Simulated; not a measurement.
**Single-point calculation of GeSi**

System: GeSi (2 atoms in the cell).
Method: DFT, r2SCAN, plane waves, PAW, no spin polarisation.

The structure was built on a prototype by a generator. The geometry comes from this level: r2SCAN.

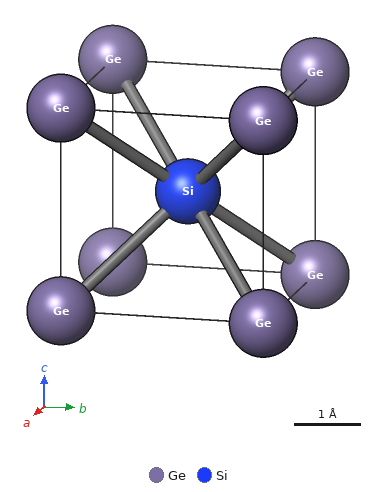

**Figure 1.** The structure (ball-and-stick view of the cell of the calculation, seen slightly off an axis). An atom can appear more than once, as a periodic image.

Input:
```yaml
crystal:
  lattice:
    - [3.2101506508, 0.0, 0.0]
    - [0.0, 3.2101506508, 0.0]
    - [0.0, 0.0, 3.2101506508]
  atoms:
    - { symbol: Ge, position: [0.0, 0.0, 0.0] }
    - { symbol: Si, position: [0.5, 0.5, 0.5] }
kpoints:
  mp_grid: { grid: [8, 8, 8] }
  band_path:
    path:
      - [0.0, 0.0, 0.0]
      - [0.0, 0.5, 0.0]
      - [0.5, 0.5, 0.0]
      - [0.5, 0.5, 0.5]
      - [0.45, 0.45, 0.45]
    npoints: 1
hamiltonian:
  xc: r2scan
scf:
  occupations: { method: fermi_dirac, width: 0.02 }
  n_extra_bands: 4
output:
  forces: true
  stress: true
  eigenvalues: true
```

Machine: 2 threads of Arm Neoverse V1, 24 GiB of memory available, shared host.

Run as:
```bash
dft run input.yaml --threads 2 --pin off --max-ram 2211MiB --backend cpu --events-out ev --progress --plain --runs-dir out
```

What the program printed:
```
scf.n_extra_bands = 4 over 9 filled bands (N_el = 18.0): the run solves 13 bands
Engine: dft, aarch64-unknown-linux-gnu
Pseudopotentials: kind: paw
Pseudopotential: Ge, paw, valence charge 14, recommended cutoff 500 eV (meta_gga), Ge.paw
Pseudopotential: Si, paw, valence charge 4, recommended cutoff 500 eV (meta_gga), Si.paw
Functional definition: r2SCAN
  parameter k0 = 0.174
  parameter k1 = 0.065
  parameter a1 = 4.9479
  exchange = r2scan_x(k0 = k0, k1 = k1, a1 = a1)
  correlation = r2scan_c
Crystal: 2 atoms, lattice volume = 33.081 Å³
Basis set: ecut = 500 eV, 847 PW (Γ), exchange–correlation on 96×96×96 points (64 copies of the dense FFT grid, shifted against one another)
Bands: 13, of which v1, the nominal top of the filled ones, is band 9 counted from 1 (8 counted from 0)
Symmetry: 48 space group operations
Space group: Pm-3m (ITA 221), of the structure as read, at distance tolerance 3.2e-5 Å
k-points: 35 of 512
Non-local potential: Ge, projectors of the file, l = 0: 2, l = 1: 2, l = 2: 3, l = 3: 1
Non-local potential: Si, projectors of the file, l = 0: 2, l = 1: 2, l = 2: 2
PAW form: soft (Blöchl's): semilocal exchange-correlation on the pseudo side does not see the compensation charge
PAW frozen core: Ge, regenerated for the run's functional (the file was generated under x = pbe(κ = 0.804, μ = 0.2195149727645171), c = pbe(β = 0.06672455060314922))
PAW frozen core: Si, regenerated for the run's functional (the file was generated under x = pbe(κ = 0.804, μ = 0.2195149727645171), c = pbe(β = 0.06672455060314922))
PAW one-centre angular grid: Ge, 590 points (default); XC on 160 Gauss nodes
PAW one-centre angular grid: Si, 302 points (default); XC on 160 Gauss nodes
Initial density: superposition of atomic densities (neutral atoms: chi_scale 0, normalization atom), corrected by the library's trained network
Initial wavefunctions: pseudopotential atomic-orbital guess
Functional: x = r2scan, c = r2scan; τ floored in thin density (d = 2e-4 eV/Å³)
SCF iter   1: F=—  HF=-4940.406736 eV  |F-HF|=—  |Δ(HF+E_count)|=         —  Δρ=7.31e-3  dr2=1.51e-2  dr2_τ=2.47e-3  ethr=1.77e-3  ⟨swp⟩=6.1  Hψ=2707  notcnv=0
preconditioner: auto → none  [insulator: Δε(μ)=0.102 eV  Ē_g=21.155 eV  σ=0.020 eV  W_gap=0.81  n_scr=6 (ndim 8)  ℏωp=27.4 eV  f_vac=0.000  D(μ)=1.34/eV (n_scr^D=6)  ε∞_Penn≈2.7]
SCF iter   2: F=—  HF=-4940.419840 eV  |F-HF|=—  |Δ(HF+E_count)|=   1.31e-2  Δρ=2.40e-3  dr2=1.75e-3  dr2_τ=2.66e-5  ethr=8.37e-5  ⟨swp⟩=2.0  Hψ=1181  notcnv=0  defer=7
SCF iter   3: F=—  HF=-4940.419639 eV  |F-HF|=—  |Δ(HF+E_count)|=   2.01e-4  Δρ=1.45e-3  dr2=3.62e-4  dr2_τ=3.68e-6  ethr=9.74e-6  ⟨swp⟩=2.0  Hψ=893  notcnv=0  defer=7
SCF iter   4: F=—  HF=-4940.419785 eV  |F-HF|=—  |Δ(HF+E_count)|=   1.47e-4  Δρ=1.52e-4  dr2=4.92e-6  dr2_τ=7.07e-8  ethr=2.01e-6  ⟨swp⟩=2.0  Hψ=580  notcnv=0  defer=7
SCF iter   5: F=—  HF=-4940.419792 eV  |F-HF|=—  |Δ(HF+E_count)|=   6.35e-6  Δρ=2.03e-5  dr2=1.01e-7  dr2_τ=2.00e-9  ethr=2.73e-8  ⟨swp⟩=2.0  Hψ=592  notcnv=0  defer=7
SCF iter   6: F=-4940.419792 eV  HF=-4940.419792 eV  |F-HF|=1.25e-8  |Δ(HF+E_count)|=   1.19e-7  Δρ=5.49e-6  dr2=7.12e-9  dr2_τ=1.05e-10  ethr=5.56e-10  ⟨swp⟩=5.5  Hψ=1999  notcnv=0
SCF 1 converged in 6 iterations: F = -4940.419792 eV  dr2 = 7.12e-9
  greatest PAW one-centre occupation: 0.998 electrons in one spin orbital (limit 2), on the Ge atom at site 0 (counted from 0), in its partial waves of l = 2
```

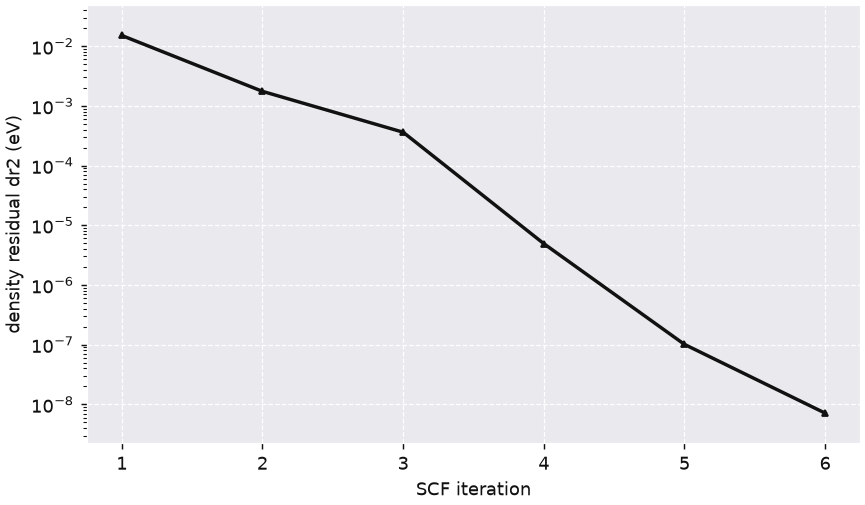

**Figure 2.** Convergence of the self-consistent field: density residual dr2 against the SCF iteration. The residual falls at every step.

```
NSCF: frozen V_eff on 5 k-points
SCF converged after 6 iterations
Free energy (F): -4940.419792 eV
Harris-Foulkes:  -4940.419792 eV  (|F-HF|=1.25e-8)
Internal energy: -4940.417871 eV  (E = F + TS)
E sigma→0 (E₀):  -4940.418831 eV
Entropy (-TS):   -0.001921 eV (-0.961 meV/atom)
Fermi energy:    10.983742 eV
--- Per-component energies (eV) ---
  E_band       = -101.840929
  E_kinetic    = 150.136885
  E_local      = -2360.572577  (includes V_loc(G=0)·N_el)
  E_nonlocal   = 441.872831
  E_hartree    = 1050.489162
  E_xc         = -120.708057
  E_vxc        = -118.755256  (∫ρ·V_xc dr)
  E_paw        = -2549.951853  (= ΣΔE_a)
  E_vpaw       = -321.810592  (= ΣTr[D̂ρ^β])
  E_aug_tail   = 0.000027  (compensation charges beyond the density's cutoff)
  E_vtau       = 6.307331  (kinetic-family band-sum trace: ∫τ·v_τ [+ j·A + Jᵃ·Aᵃ] dr)
  E_ewald      = -1550.522089
  E_core_change = -1.162199  (= ΣΔE_core)
  E_smearing   = -0.001921  (= −TS)
  E_closure    = -0.000000  (closes the sum)
  Σ components = -4940.419792   (vs F -4940.419792, Δ=0.00e0)
--- Forces (eV/Å), atoms counted from 1 ---
  atom   1  Ge    -0.00000000    -0.00000000     0.00000000
  atom   2  Si     0.00000000    -0.00000000     0.00000000
  max |Σ_I F_I| component: 2.96e-31 eV/Å
--- Stress (GPa, compression-positive) ---
       -0.030398       0.000000       0.000000
        0.000000      -0.030398       0.000000
        0.000000       0.000000      -0.030398
  P = ⅓ Tr σ = -0.0304 GPa (-0.304 kbar)
--- Band table (eV; the first three rows and the last of 35) ---
  k-point 0: bands = ["-14.4246", "-14.4246", "-14.3760", "-14.3760", "-14.3760", "-3.5508", "10.3882", "10.3882", "10.3882", "10.4165", "14.6228", "14.6228", "21.9283"]
  k-point 1: bands = ["-14.4241", "-14.4172", "-14.3787", "-14.3787", "-14.3757", "-3.3132", "7.7470", "10.6220", "10.6220", "11.6901", "14.8439", "16.6022", "20.6053"]
  k-point 2: bands = ["-14.4228", "-14.3992", "-14.3853", "-14.3853", "-14.3750", "-2.6010", "4.9104", "11.3190", "11.3190", "12.5013", "15.4994", "18.2800", "18.2800"]
  k-point 34: bands = ["-14.4173", "-14.4173", "-14.4173", "-14.3416", "-14.3416", "5.5818", "6.7778", "8.3431", "8.3431", "8.3431", "8.6326", "8.6326", "8.6326"]
```

File bands.tsv:
```
# k_distance	band_0	band_1	band_2	band_3	band_4	band_5	band_6	band_7	band_8	band_9	band_10	band_11	band_12
# fermi_ev = 10.983742
# lock_threshold_ev = 1e-6
# [0, 0, 0] at k_distance = 0.000000
# [0, 0.5, 0] at k_distance = 0.978643
# [0.5, 0.5, 0] at k_distance = 1.957287
# [0.5, 0.5, 0.5] at k_distance = 2.935930
# [0.45, 0.45, 0.45] at k_distance = 3.105436
# levels_relative_to = fermi_ev
# free_energy_ev = -4940.419792
# largest_residual_norms_ev = 9.344e-4 6.353e-4 6.586e-4 8.108e-4 7.053e-4 5.816e-4 6.082e-4 6.604e-4 7.198e-4 6.132e-4 1.090e-3 1.303e-3 1.086e-3
0.000000	-25.408351	-25.408351	-25.359704	-25.359704	-25.359704	-14.534577	-0.595501	-0.595501	-0.595501	-0.567196	3.639055	3.639055	10.944599
0.978643	-25.404710	-25.378433	-25.378433	-25.357737	-25.357725	-11.011087	-10.438274	2.950858	2.950858	3.169753	3.169753	3.747565	4.475914
1.957287	-25.407358	-25.380062	-25.375626	-25.375626	-25.326466	-8.000000	-6.899974	-6.337959	-6.337959	4.929917	5.446411	7.925591	7.925591
2.935930	-25.401082	-25.401082	-25.401082	-25.325373	-25.325373	-5.401985	-4.205931	-2.640612	-2.640612	-2.640612	-2.351183	-2.351183	-2.351183
3.105436	-25.400199	-25.399918	-25.399918	-25.327436	-25.327436	-5.954515	-4.792039	-3.156489	-3.156489	-2.946742	-1.617630	-1.617630	-0.494657
```

Key numbers:

```csv
quantity,value
outcome,converged
space group (tolerance 0.01 Å),Pm-3m (221)
electrons treated,18
free energy,−4940.4198 eV
Fermi energy,10.984 eV
band gap,none (metallic)
pressure,−0.03 GPa
largest force (length of the vector),under 0.001 eV/Å
wall time,2.1 s (CPU time 3.4 s)
peak memory,0.35 GiB
```
